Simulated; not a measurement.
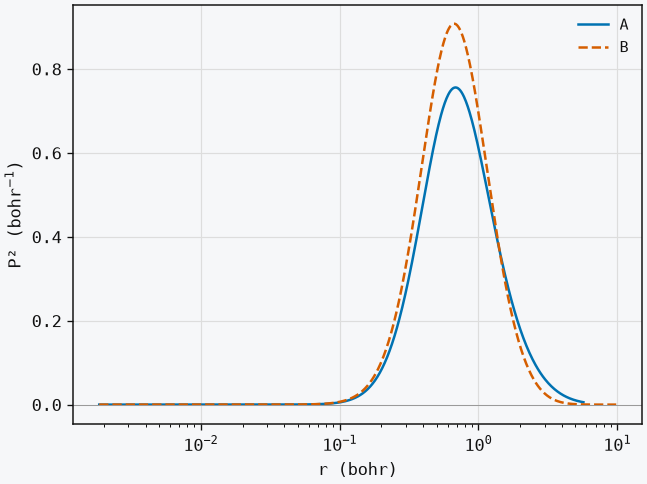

Atomic cobalt (Co) was computed in two configurations: [Ar] 3d7 4s2; [Ar] 3d9. Computed with the in-house radial solver: scalar-relativistic Kohn-Sham, PBE, spin-unpolarised, spherical densities, point nucleus.

The plot shows P² of the 3d orbital in both runs (large components where relativistic).

Q: Assign A and B.

Answer: A is [Ar] 3d9 (⟨r⟩ = 1.35 bohr, eigenvalue −1.81 eV); B is [Ar] 3d7 4s2 (⟨r⟩ = 1.07 bohr, eigenvalue −8.20 eV). The orbital is smaller where the other electrons screen the nucleus less.

Timing: of two timed runs behind this, the shorter took 0.06 s of wall time and the longer 0.1 s, on one thread (processor not recorded).
